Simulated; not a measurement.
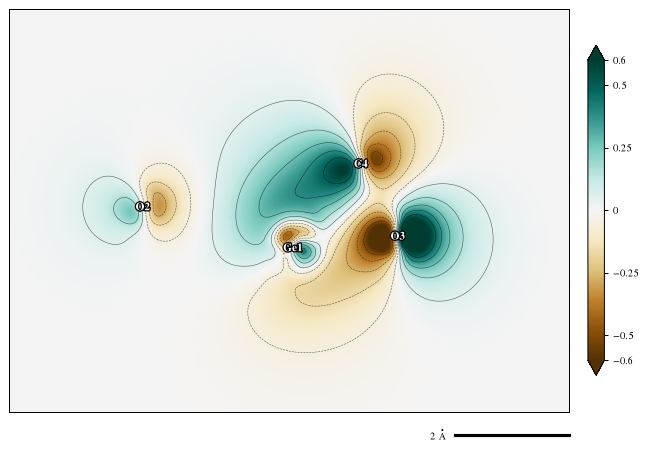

*CH₄GeO···H₂O. The HOMO on the plane of atoms Ge1, C4 and O3 (values in Å⁻³ᐟ²; the overall sign is arbitrary).*

The product side of a reaction path; geometry: PBE0-D4/def2-TZVP.

Method: RKS PBE0-D4/def2-TZVPP.

| atom | x (Å) | y (Å) | z (Å) |
| --- | --- | --- | --- |
| Ge | -0.4131 | -0.6231 | 0.4183 |
| O | 0.9161 | 1.5749 | 1.3886 |
| O | -1.0930 | -1.8095 | -0.8226 |
| C | -0.3942 | -0.7520 | -1.4729 |
| H | 1.8335 | 1.5745 | 1.1026 |
| H | 0.6591 | -1.3035 | 1.2606 |
| H | -1.5508 | 0.0850 | 1.1437 |
| H | 0.5386 | 2.3865 | 1.0389 |
| H | 0.5212 | -1.0497 | -1.9880 |
| H | -1.0176 | -0.0829 | -2.0692 |

Question: What is the character of this orbital?

Answer: It lies mainly on O3 (about 35 %), Ge1 (about 30 %) and C4 (about 25 %). Its energy is −6.63 eV.

Timing: a run of the PBE0-D4/def2-TZVPP calculation behind this (10 atoms in its input) took 2.8 s (wall time) on 4 threads of Arm Neoverse V1. The host was shared, and the program was a development build.
